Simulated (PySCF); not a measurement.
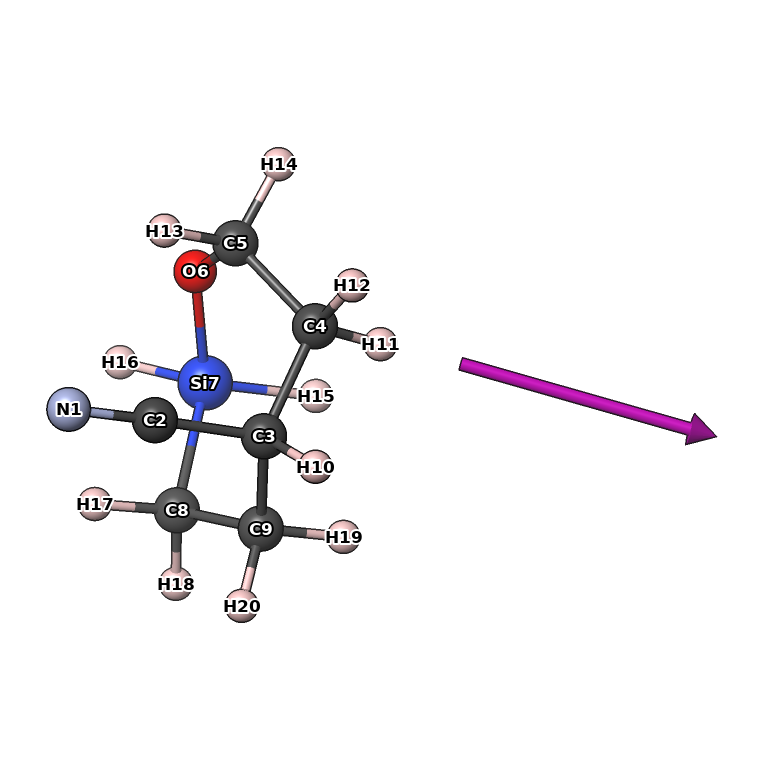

The arrow beside the molecule shows the direction of the dipole moment, from the negative to the positive end (its length means nothing). Computed geometry: GFN2-xTB optimisation. No frequency run is at hand to confirm it as a minimum. Level of theory: PBE0/pcSseg-1, gas phase (PySCF 2.14.0).

Q: How large is the dipole moment?

A: 4.05 D; it points from the side of N1 to the side of H19 (the outermost atoms at the two ends).

The geometry is semi-empirical. Around Si such bond lengths and angles can be off by a tenth of an ångström or more and by several degrees, and values that hang on the shape move with them.

The PBE0/pcSseg-1 NMR shielding run behind this (20 atoms in its input) needed 2.8 min (wall time) on one thread of Intel Xeon at 2.5 GHz, with a peak memory of 1 GiB. The host was shared with other jobs, which can slow a run.
